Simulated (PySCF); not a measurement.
CH4OSn: geometry relaxation (part 1 of 3)

- system: CH4OSn
- method: RKS PBE-D4/def2-SVP, density fitting (PySCF 2.14.0)

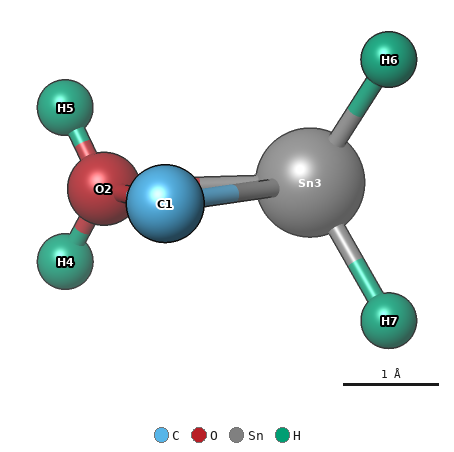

*The starting structure (ball-and-stick view, seen on its broad side; atoms are numbered from 1 in the order of the input). Sticks mark near contacts.*

Bond lengths as drawn: C–O 1.30 Å, C–Sn 2.21 Å, H–O 0.97 Å, H–Sn 1.72 Å and O–Sn 2.22 Å.

**The input**
```python
import json, numpy as np
from pyscf import gto, scf, dft, mp, cc
EV, BOHR = 27.211386245988, 0.529177210903
mol = gto.M(atom="""
C -0.361290 -1.071488 0.411342
O -0.821755 -0.431392 -0.622605
Sn 0.774603 0.822634 0.276892
H -0.562419 -0.706616 -1.515855
H -1.674512 0.027439 -0.566221
H 0.432810 1.321749 1.881819
H 2.319150 0.076830 0.270129
""", basis="def2-svp", ecp={"Sn": "def2-svp"}, charge=0, spin=0, max_memory=4335, verbose=0)
def mean_field(mol, dm=None):
    mf = dft.RKS(mol, xc="pbe").density_fit()
    mf.conv_tol = 1e-9; mf.grids.level = 4
    mf.kernel(dm0=dm)
    if not mf.converged: mf = mf.newton().run(mf.mo_coeff, mf.mo_occ)
    assert mf.converged
    return mf
def d4(mol):
    from pyscf.dispersion.dftd4 import DFTD4Dispersion
    real = gto.M(atom=[(mol.atom_pure_symbol(i), mol.atom_coord(i)) for i in range(7)], unit='B', charge=mol.charge, spin=None, basis='def2-svp', verbose=0)
    r = DFTD4Dispersion(real, xc="pbe", atm=True).get_dispersion(grad=True); return r["energy"], r["gradient"]
def energy_and_gradient(mol, dm=None):
    mf = mean_field(mol, dm); e, g = d4(mol)
    return mf, (mf.e_tot + e) * EV, (mf.nuc_grad_method().kernel()[:7] + g) * EV / BOHR
out = {}
# rational-function steps on a BFGS-updated Hessian; the first Hessian (eV/A^2) comes from GFN2-xTB
H = np.load("h0.npy"); x = mol.atom_coords(unit="A").ravel(); dm = old = None; trust = 0.2; steps = []
for it in range(90):
    mol.set_geom_(x.reshape(-1, 3), unit="A"); mf, e, g = energy_and_gradient(mol, dm); g = g.ravel(); dm = mf.make_rdm1()
    print(f"relax step {it + 1}: E = {e:.6f} eV, largest force component {abs(g).max():.4f} eV/A", flush=True); steps.append([e, x.reshape(-1, 3).tolist(), (-g).reshape(-1, 3).tolist()])
    if abs(g).max() < 0.03: out['converged'] = True; break
    if old is not None:
        s, z = x - old[0], g - old[1]
        if s @ z > 1e-8: H = H + np.outer(z, z) / (s @ z) - np.outer(H @ s, H @ s) / (s @ H @ s)
        trust = max(0.03, trust / 2) if e > old[2] + 1e-4 else min(0.35, trust * 1.3)
    w, V = np.linalg.eigh(H); w = np.maximum(abs(w), 0.08); f = V.T @ g; M = np.diag(np.append(w, 0.0)); M[-1, :-1] = M[:-1, -1] = f
    dx = V @ (-f / (w - np.linalg.eigvalsh(M)[0])); big = np.linalg.norm(dx.reshape(-1, 3), axis=1).max(); dx *= min(1, trust / big)
    old = (x, g, e); x = x + dx
out.update(energy=e, forces=steps[-1][2], positions=steps[-1][1], steps=steps)
out['s2'] = mf.spin_square()[0]; out['nelec'] = mol.nelec
print(f"Total energy {out['energy']:.6f} eV, <S^2> {out['s2']:.4f}")
json.dump(out, open("out.json", "w"), default=float)
```

Launched with:
```bash
OMP_NUM_THREADS=2 python run.py
```

**Output**
```
= -8966.578398 eV, largest force component 8.1733 eV/A
relax step 6: E = -8967.519887 eV, largest force component 1.2542 eV/A
relax step 7: E = -8968.502880 eV, largest force component 1.6126 eV/A
relax step 8: E = -8968.602207 eV, largest force component 6.1662 eV/A
relax step 9: E = -8968.944011 eV, largest force component 2.4165 eV/A
relax step 10: E = -8967.119472 eV, largest force component 17.2772 eV/A
relax step 11: E = -8969.563184 eV, largest force component 2.1547 eV/A
relax step 12: E = -8970.074404 eV, largest force component 2.1729 eV/A
relax step 13: E = -8970.857987 eV, largest force component 5.5368 eV/A
relax step 14: E = -8959.266511 eV, largest force component 72.0337 eV/A
relax step 15: E = -8971.041254 eV, largest force component 7.4585 eV/A
relax step 16: E = -8971.366769 eV, largest force component 5.4924 eV/A
relax step 17: E = -8971.429971 eV, largest force component 5.3285 eV/A
relax step 18: E = -8971.828489 eV, largest force component 2.4487 eV/A
relax step 19: E = -8971.848070 eV, largest force component 3.6246 eV/A
relax step 20: E = -8972.064287 eV, largest force component 3.3794 eV/A
relax step 21: E = -8971.772197 eV, largest force component 2.3508 eV/A
relax step 22: E = -8972.190578 eV, largest force component 1.3495 eV/A
relax step 23: E = -8972.230562 eV, largest force component 1.7247 eV/A
relax step 24: E = -8972.307121 eV, largest force component 0.9230 eV/A
relax step 25: E = -8972.218642 eV, largest force component 2.1697 eV/A
relax step 26: E = -8972.333438 eV, largest force component 0.5796 eV/A
relax step 27: E = -8972.358364 eV, largest force component 0.7451 eV/A
relax step 28: E = -8972.388912 eV, largest force component 0.5517 eV/A
relax step 29: E = -8972.453758 eV, largest force component 0.7265 eV/A
relax step 30: E = -8972.495784 eV, largest force component 0.8793 eV/A
relax step 31: E = -8972.567266 eV, largest force component 0.6877 eV/A
relax step 32: E = -8972.624048 eV, largest force component 0.9824 eV/A
relax step 33: E = -8972.639590 eV, largest force component 0.8347 eV/A
relax step 34: E = -8972.692224 eV, largest force component 1.5961 eV/A
relax step 35: E = -8972.850103 eV, largest force component 0.9610 eV/A
relax step 36: E = -8972.739498 eV, largest force component 2.7623 eV/A
relax step 37: E = -8972.951914 eV, largest force component 1.6159 eV/A
relax step 38: E = -8972.918948 eV, largest force component 1.5649 eV/A
relax step 39: E = -8972.993756 eV, largest force component 0.5639 eV/A
relax step 40: E = -8973.000709 eV, largest force component 0.7862 eV/A
relax step 41: E = -8973.021017 eV, largest force component 0.4488 eV/A
relax step 42: E = -8973.030261 eV, largest force component 0.3563 eV/A
relax step 43: E = -8973.039786 eV, largest force component 0.6415 eV/A
relax step 44: E = -8973.046838 eV, largest force component 0.4035 eV/A
relax step 45: E = -8973.055196 eV, largest force component 0.1848 eV/A
relax step 46: E = -8973.059777 eV, largest force component 0.2783 eV/A
relax step 47: E = -8973.065713 eV, largest force component 0.2696 eV/A
relax step 48: E = -8973.068772 eV, largest force component 0.0721 eV/A
relax step 49: E = -8973.068989 eV, largest force component 0.0940 eV/A
relax step 50: E = -8973.069164 eV, largest force component 0.0509 eV/A
relax step 51: E = -8973.069371 eV, largest force component 0.0633 eV/A
relax step 52: E = -8973.070014 eV, largest force component 0.0676 eV/A
relax step 53: E = -8973.070643 eV, largest force component 0.0709 eV/A
relax step 54: E = -8973.071106 eV, largest force component 0.0809 eV/A
relax step 55: E = -8973.071476 eV, largest force component 0.1063 eV/A
relax step 56: E = -8973.072037 eV, largest force component 0.1248 eV/A
relax step 57: E = -8973.072951 eV, largest force component 0.1300 eV/A
relax step 58: E = -8973.074239 eV, largest force component 0.1726 eV/A
relax step 59: E = -8973.076258 eV, largest force component 0.1519 eV/A
relax step 60: E = -8973.078661 eV, largest force component 0.1504 eV/A
relax step 61: E = -8973.080571 eV, largest force component 0.1611 eV/A
relax step 62: E = -8973.070121 eV, largest force component 0.8545 eV/A
relax step 63: E = -8973.082695 eV, largest force component 0.1428 eV/A
relax step 64: E = -8973.083921 eV, largest force component 0.1257 eV/A
relax step 65: E = -8973.056762 eV, largest force component 1.2742 eV/A
relax step 66: E = -8973.088357 eV, largest force component 0.0955 eV/A
relax step 67: E = -8973.089623 eV, largest force component 0.1425 eV/A
relax step 68: E = -8973.093836 eV, largest force component 0.5230 eV/A
relax step 69: E = -8973.097126 eV, largest force component 0.1113 eV/A
relax step 70: E = -8973.100570 eV, largest force component 0.1545 eV/A
relax step 71: E = -8973.079208 eV, largest force component 1.2820 eV/A
relax step 72: E = -8973.108804 eV, largest force component 0.1300 eV/A
relax step 73: E = -8973.112590 eV, largest force component 0.1002 eV/A
relax step 74: E = -8973.045752 eV, largest force component 1.7180 eV/A
relax step 75: E = -8973.122465 eV, largest force component 0.1876 eV/A
relax step 76: E = -8973.125036 eV, largest force component 0.1743 eV/A
relax step 77: E = -8973.134665 eV, largest force component 0.4334 eV/A
relax step 78: E = -8973.139370 eV, largest force component 0.3576 eV/A
relax step 79: E = -8973.143520 eV, largest force component 0.1705 eV/A
relax step 80: E = -8973.145906 eV, largest force component 0.1398 eV/A
relax step 81: E = -8973.147389 eV, largest force component 0.1131 eV/A
relax step 82: E = -8973.148108 eV, largest force component 0.0509 eV/A
relax step 83: E = -8973.148397 eV, largest force component 0.0772 eV/A
relax step 84: E = -8973.148601 eV, largest force component 0.0893 eV/A
relax step 85: E = -8973.148716 eV, largest force component 0.0741 eV/A
relax step 86: E = -8973.149036 eV, largest force component 0.0332 eV/A
relax step 87: E = -8973.149381 eV, largest force component 0.0206 eV/A
```

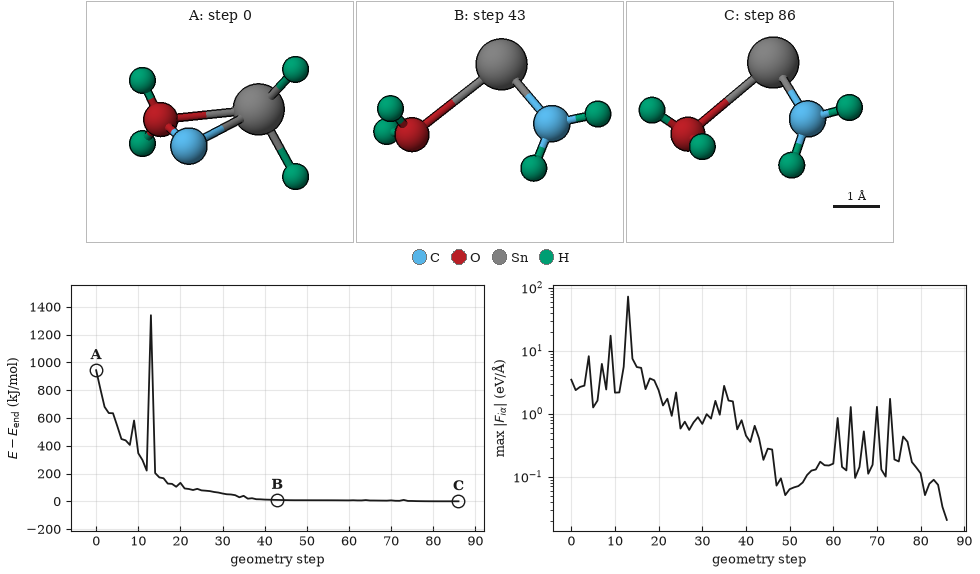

*Frames of the relaxation (ball-and-stick view, seen at a tilt) above the curves, on which the letters mark them (steps are counted from 0).*

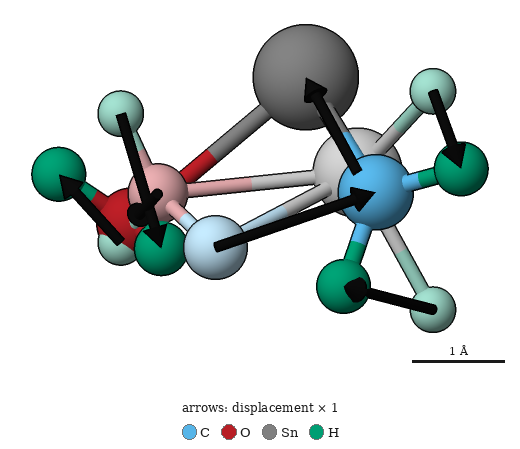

*Start (faint) and end (solid) with the displacements as black arrows, at true length (ball-and-stick view, seen at a tilt). The two geometries are laid on each other by the best rigid fit.*

The energy falls by 943.7 kJ/mol in 86 geometry steps. The largest force component goes from 3.5 to 0.021 eV/Å. The largest move after the best rigid fit is that of C1, 1.90 Å. By element the largest moves are C 1.90 Å, H 1.69 Å, Sn 1.29 Å, O 0.87 Å. Among the contacts that change: C1–H6 2.919 → 1.107 Å, C1–O2 1.300 → 2.966 Å, Sn3–H7 1.715 → 2.846 Å, Sn3–H6 1.715 → 2.774 Å. New bonds form: C1–H6 (2.92 → 1.11 Å), C1–H7 (2.92 → 1.11 Å). Bonds break: C1–O2 (1.30 → 2.97 Å), Sn3–H6 (1.72 → 2.77 Å), Sn3–H7 (1.72 → 2.85 Å). Among the angles that change: C1–Sn3–O2 34.1° → 81.6°, Sn3–O2–H5 110.0° → 89.0°, H4–O2–H5 115.0° → 103.7°. (Atoms are counted from 1 in the order of the input.)

```
Total energy -8973.149381 eV, <S^2> 0.0000
```

**Trajectory as extended XYZ (Å, eV, eV/Å), 64 of the 87 frames kept, from step=1 to step=87**
```
7
Properties=species:S:1:pos:R:3:forces:R:3 step=1 energy=-8963.36890
C    -0.3613   -1.0715    0.4113    1.0778  -2.5880   3.3300
O    -0.8218   -0.4314   -0.6226   -1.4426  -1.9509  -0.1401
Sn    0.7746    0.8226    0.2769    2.4614   3.4599   0.0424
H    -0.5624   -0.7066   -1.5159    0.2651   0.0432  -3.1446
H    -1.6745    0.0274   -0.5662   -2.5620   1.7411  -0.8685
H     0.4328    1.3217    1.8818   -0.2233  -0.1739   0.6429
H     2.3192    0.0768    0.2701    0.4236  -0.5309   0.1378
7
Properties=species:S:1:pos:R:3:forces:R:3 step=2 energy=-8964.75843
C    -0.3000   -1.0667    0.4821    0.8088  -0.9271   0.0391
O    -0.9113   -0.5418   -0.6372   -1.4487  -1.1084  -1.0995
Sn    0.9052    0.9608    0.3108   -0.1305   2.3626   0.4281
H    -0.6253   -0.7188   -1.6238   -0.5973  -0.6327   0.0111
H    -1.7824    0.0310   -0.6454    0.8620   0.8473  -0.1064
H     0.4203    1.3380    1.9662    0.4802   0.0592   0.3380
H     2.4002    0.0369    0.2827    0.0259  -0.6001   0.3896
7
Properties=species:S:1:pos:R:3:forces:R:3 step=4 energy=-8966.56672
C     0.0722   -0.9257    0.4488    0.5985   0.9061  -0.3152
O    -1.3325   -0.8503   -0.9270   -1.3696   1.9806   1.2202
Sn    0.9222    1.2614    0.4163   -0.1774  -1.1049  -0.4542
H    -0.7918   -0.9262   -1.7668   -0.7368   0.8958   0.5960
H    -1.8840    0.0840   -0.7351    2.2910  -2.7847  -1.5280
H     0.7259    1.3564    2.1596    0.0751  -0.0797   0.3677
H     2.3947    0.0401    0.5398   -0.6812   0.1875   0.1130
7
Properties=species:S:1:pos:R:3:forces:R:3 step=5 energy=-8966.57840
C     0.3724   -0.8162    0.4062    1.0129   1.7557   0.4716
O    -1.3483   -0.8150   -0.9782    7.6705  -8.1733  -1.1931
Sn    0.8722    1.4436    0.4268   -0.1633  -1.2393   0.4201
H    -0.8268   -0.8268   -1.8060   -0.8010   0.6046   0.2026
H    -1.9524   -0.2379   -0.8542   -6.8294   7.3837   0.7421
H     0.8541    1.3306    2.2512   -0.0168  -0.0112  -0.2485
H     2.1356   -0.0379    0.6894   -0.8727  -0.3204  -0.3947
7
Properties=species:S:1:pos:R:3:forces:R:3 step=6 energy=-8967.51989
C     0.4323   -0.6461    0.3933    1.2542  -0.2623   0.8737
O    -1.3004   -0.8493   -0.9171   -0.7332   0.0103  -0.0117
Sn    0.9150    1.4167    0.4327    0.1797   0.7108   0.4456
H    -0.9284   -0.8514   -1.8140    0.0163   0.0424  -0.3089
H    -2.0260   -0.1798   -0.9305    0.4394  -0.1350  -0.1055
H     0.9163    1.2809    2.2638   -0.0766  -0.0237  -0.3737
H     2.0981   -0.1305    0.7070   -1.0797  -0.3428  -0.5197
7
Properties=species:S:1:pos:R:3:forces:R:3 step=8 energy=-8968.60221
C     0.7878   -0.3126    0.6939    0.3549  -1.8755   0.0399
O    -1.3557   -0.9243   -0.8493   -1.7565   0.3453   5.7728
Sn    0.9710    1.6276    0.3941   -0.6662   3.0275  -0.8003
H    -1.0881   -1.0129   -1.6833    2.1258  -0.8110  -6.1662
H    -2.0307   -0.2396   -0.9198   -0.4008   0.4377   0.1852
H     0.9600    1.4302    2.1626    0.4784  -0.2573   0.3440
H     1.8625   -0.5279    0.3367   -0.1359  -0.8664   0.6244
7
Properties=species:S:1:pos:R:3:forces:R:3 step=9 energy=-8968.94401
C     0.7365   -0.2769    0.7162    2.4165  -1.6340  -0.5505
O    -1.4276   -0.9734   -0.8624    1.5593  -1.1467  -1.6639
Sn    0.9466    1.7170    0.4256   -0.4490   1.5824  -0.3548
H    -1.0833   -0.9749   -1.8145   -0.4759  -0.0637   1.4410
H    -2.0484   -0.2577   -0.8949   -1.0042   1.2148   0.0946
H     1.0864    1.4723    2.2147    0.3270  -0.2790  -0.0134
H     1.8964   -0.6660    0.3501   -2.3741   0.3263   1.0469
7
Properties=species:S:1:pos:R:3:forces:R:3 step=11 energy=-8969.56318
C     0.8398   -0.1492    0.7223    0.7665   2.1547   0.2079
O    -1.4332   -0.9869   -0.9414    0.7124  -0.6898  -0.6660
Sn    0.9261    1.9903    0.3396   -0.3106  -1.5654   0.5289
H    -1.0964   -1.1035   -1.8714   -0.5733   0.3862   0.8656
H    -2.0991   -0.2848   -0.9690   -0.0920   0.2658  -0.2921
H     1.1514    1.3141    2.1642    0.0740  -0.5744  -0.8847
H     1.8178   -0.7394    0.6904   -0.5766   0.0228   0.2405
7
Properties=species:S:1:pos:R:3:forces:R:3 step=12 energy=-8970.07440
C     0.9096    0.0603    0.7769    2.1729  -0.5039   0.9531
O    -1.4289   -0.9663   -0.9340    0.9142  -0.9100  -1.4395
Sn    0.9670    2.0212    0.3170   -0.3272   0.2679  -0.0957
H    -1.1760   -1.1640   -1.8935   -0.4591   0.3804   1.4710
H    -2.1048   -0.2877   -1.0254   -0.4354   0.4995  -0.0998
H     1.1943    1.1979    2.1174    0.0049  -1.3076  -1.2161
H     1.7453   -0.8209    0.7764   -1.8705   1.5737   0.4271
```

Run time: the PySCF run behind this (7 atoms in its input) took 8.6 min of wall time on 2 threads of Intel Xeon at 2.6 GHz. The host was shared, so the time is rough.
